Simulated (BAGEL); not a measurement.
# C3H2FP (SMILES C#C/P=C/F) at B3LYP/def2-SVP (density fitting with qzvpp-jkfit)

What is the energy change on altering one bond length of C3H2FP at B3LYP/def2-SVP (density fitting with qzvpp-jkfit)? 

The calculation is run with BAGEL 1.2.2.

## (1) The molecule

C3H2FP: 7 atoms, total charge 0, spin state singlet. SMILES: `C#C/P=C/F`. The coordinates come from a GFN2-xTB relaxation.

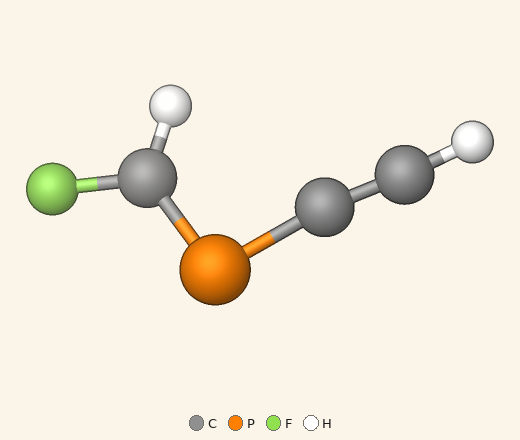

Viewed from a chosen angle; carbon grey, phosphorus orange, fluorine green, hydrogen white.

## (2) A single-point energy at B3LYP/def2-SVP (density fitting with qzvpp-jkfit)

The input, calc.json:

```json
{ "bagel": [

{
  "title": "molecule",
  "basis": "svp",
  "df_basis": "qzvpp-jkfit",
  "angstrom": true,
  "geometry": [
    { "atom": "C", "xyz": [      -0.552840,      -0.761310,       1.885200 ] },
    { "atom": "C", "xyz": [      -0.526140,      -0.029430,       0.930460 ] },
    { "atom": "P", "xyz": [      -0.664840,       1.162450,      -0.354740 ] },
    { "atom": "C", "xyz": [       0.467130,       0.466980,      -1.378570 ] },
    { "atom": "F", "xyz": [       0.754050,       1.029600,      -2.564440 ] },
    { "atom": "H", "xyz": [      -0.523740,      -1.436650,       2.690400 ] },
    { "atom": "H", "xyz": [       1.046380,      -0.431640,      -1.208310 ] }
  ]
},

{
  "title": "ks",
  "xc_func": "b3lyp",
  "charge": 0
},

{
  "title": "print",
  "file": "orbitals.molden",
  "orbitals": true
}

]}
```

Launch:

```bash
$ BAGEL_NUM_THREADS=1 BAGEL calc.json > calc.out
```

The program printed:

```text
* using 1 threads per process

  ===============================================================
  ===============================================================

  *** Geometry ***

  { "atom" : "C", "xyz" : [     -1.044716,     -1.438667,      3.562512 ] },
  { "atom" : "C", "xyz" : [     -0.994261,     -0.055615,      1.758315 ] },
  { "atom" : "P", "xyz" : [     -1.256366,      2.196712,     -0.670361 ] },
  { "atom" : "C", "xyz" : [      0.882748,      0.882464,     -2.605120 ] },
  { "atom" : "F", "xyz" : [      1.424948,      1.945662,     -4.846089 ] },
  { "atom" : "H", "xyz" : [     -0.989725,     -2.714875,      5.084119 ] },
  { "atom" : "H", "xyz" : [      1.977372,     -0.815681,     -2.283375 ] },

  Number of auxiliary basis functions:      466

  Since a DF basis is specified, we compute 2- and 3-index integrals:
    o Being stored without compression. Storage requirement is 0.026 GB

  Number of basis functions:       84
  Number of electrons      :       44

    * METHOD: MOLECULE                             0.19

  *** Kohn-Sham DFT ***

    * Removing 11705 points whose weight is below 1.00e-10
    * Grid points: 92637

  === Nuclear Repulsion ===
   180.2801370977

       - DIIS with orbital gradients will be used.

  === KS iteration (b3lyp / svp) ===
      0       -517.24237636          0.11857852           0.33
      1       -436.23278678          0.17946300           0.32
      2       -412.79598512          0.25754866           0.31
      3       -526.80712868          0.11053703           0.32
      4       -544.63004990          0.10411722           0.32
      5       -554.31205400          0.05783956           0.32
      6       -553.80269239          0.06533515           0.32
      7       -553.33845264          0.06827322           0.32
      8       -555.52242081          0.03753209           0.32
      9       -556.11003894          0.02052643           0.31
     10       -556.31282226          0.00744556           0.32
     11       -556.33121767          0.00492337           0.32
     12       -556.34569277          0.00065695           0.32
     13       -556.34589023          0.00022005           0.32
     14       -556.34590839          0.00010306           0.32
     15       -556.34591345          0.00002239           0.32
     16       -556.34591363          0.00001360           0.32
     17       -556.34591372          0.00000148           0.32
     18       -556.34591372          0.00000065           0.32
     19       -556.34591372          0.00000060           0.32
     20       -556.34591372          0.00000017           0.32
     21       -556.34591372          0.00000006           0.32
     22       -556.34591372          0.00000006           0.32
     23       -556.34591372          0.00000001           0.31
     24       -556.34591372          0.00000000           0.32
    * SCF iteration converged.

    * Permanent dipole moment:
           (   -0.169830,     0.502105,    -0.346081) a.u.

    * METHOD: KS                                   8.39

    * METHOD: PRINT                                0.01

  ===============================================================
```

Run time: 9 s. Hardware: 1 thread of Arm Neoverse V2, shared host; peak memory 0.38 GiB.

## (3) The distorted shape at the same level

The input, input.json:

```json
{ "bagel" : [

{
  "title" : "molecule",
  "basis" : "svp",
  "df_basis" : "qzvpp-jkfit",
  "angstrom" : true,
  "geometry" : [
    { "atom" : "C", "xyz" : [   -1.118813,   -0.413582,    2.397104 ] },
    { "atom" : "C", "xyz" : [   -1.092113,    0.318298,    1.442364 ] },
    { "atom" : "P", "xyz" : [   -1.230813,    1.510178,    0.157164 ] },
    { "atom" : "C", "xyz" : [    0.467130,    0.466980,   -1.378570 ] },
    { "atom" : "F", "xyz" : [    0.754050,    1.029600,   -2.564440 ] },
    { "atom" : "H", "xyz" : [   -1.089713,   -1.088922,    3.202304 ] },
    { "atom" : "H", "xyz" : [    1.046380,   -0.431640,   -1.208310 ] }
  ]
},
{ "title" : "ks", "xc_func" : "b3lyp" },
{ "title" : "print", "file" : "orbitals.molden", "orbitals" : true }

]}
```

Launch:

```bash
$ BAGEL_NUM_THREADS=1 BAGEL input.json > input.out
```

The program printed:

```text
* using 1 threads per process

  ===============================================================
  ===============================================================

  *** Geometry ***

  { "atom" : "C", "xyz" : [     -2.114250,     -0.781557,      4.529870 ] },
  { "atom" : "C", "xyz" : [     -2.063794,      0.601496,      2.725673 ] },
  { "atom" : "P", "xyz" : [     -2.325899,      2.853823,      0.296997 ] },
  { "atom" : "C", "xyz" : [      0.882748,      0.882464,     -2.605120 ] },
  { "atom" : "F", "xyz" : [      1.424948,      1.945662,     -4.846089 ] },
  { "atom" : "H", "xyz" : [     -2.059259,     -2.057764,      6.051478 ] },
  { "atom" : "H", "xyz" : [      1.977372,     -0.815681,     -2.283375 ] },

  Number of auxiliary basis functions:      466

  Since a DF basis is specified, we compute 2- and 3-index integrals:
    o Being stored without compression. Storage requirement is 0.026 GB

  Number of basis functions:       84
  Number of electrons      :       44

    * METHOD: MOLECULE                             0.19

  *** Kohn-Sham DFT ***

    * Removing 10699 points whose weight is below 1.00e-10
    * Grid points: 93643

  === Nuclear Repulsion ===
   159.5364751832

       - DIIS with orbital gradients will be used.

  === KS iteration (b3lyp / svp) ===
      0       -528.87707655          0.11010518           0.34
      1       -505.87652807          0.19050996           0.32
      2       -514.42449715          0.12661311           0.32
      3       -495.86667453          0.16208808           0.32
      4       -537.77802134          0.10391540           0.32
      5       -534.42461170          0.12391093           0.33
      6       -551.84674748          0.07121690           0.33
      7       -535.23488066          0.11562792           0.32
      8       -554.78836867          0.04370650           0.33
      9       -554.77258207          0.03778067           0.33
     10       -556.05616344          0.01693930           0.33
     11       -556.07602936          0.01462313           0.33
     12       -556.17431088          0.00770387           0.33
     13       -556.21740467          0.00285389           0.33
     14       -556.21593894          0.00275580           0.33
     15       -556.22196602          0.00036860           0.32
     16       -556.22204363          0.00015685           0.33
     17       -556.22205761          0.00006462           0.32
     18       -556.22205785          0.00007120           0.32
     19       -556.22206041          0.00001779           0.32
     20       -556.22206061          0.00000735           0.33
     21       -556.22206065          0.00000243           0.33
     22       -556.22206065          0.00000142           0.33
     23       -556.22206065          0.00000072           0.33
     24       -556.22206065          0.00000019           0.33
     25       -556.22206065          0.00000008           0.33
     26       -556.22206065          0.00000002           0.33
     27       -556.22206065          0.00000001           0.33
    * SCF iteration converged.

    * Permanent dipole moment:
           (   -0.369194,     0.592421,    -0.127937) a.u.

    * METHOD: KS                                   9.50

    * METHOD: PRINT                                0.01

  ===============================================================
```

Wall time 9.9 s (1 thread of Arm Neoverse V2, shared host); peak memory 0.38 GiB.

## (4) Summary of results

At B3LYP/def2-SVP (density fitting with qzvpp-jkfit):

```
                                                         quantity          value
                                        first shape: total energy  -556.34591 Eh
                                       first shape: dipole moment         1.61 D
                                         first shape: HOMO energy       -6.86 eV
                                         first shape: LUMO energy       -2.10 eV
                                       first shape: HOMO–LUMO gap        4.77 eV
                                    distorted shape: total energy  -556.22206 Eh
                                   distorted shape: dipole moment         1.80 D
                                     distorted shape: HOMO energy       -5.50 eV
                                     distorted shape: LUMO energy       -3.38 eV
                                   distorted shape: HOMO–LUMO gap        2.12 eV
energy change with the P3–C4 bond stretched from 1.677 to 2.516 Å       3.370 eV
```

What this shows: With the P3–C4 bond stretched from 1.677 to 2.516 Å the energy rises by 3.37 eV (325 kJ/mol). The first shape isn't relaxed at this level, so the change isn't measured from a minimum. A restricted reference can't describe the breaking bond well at this length.
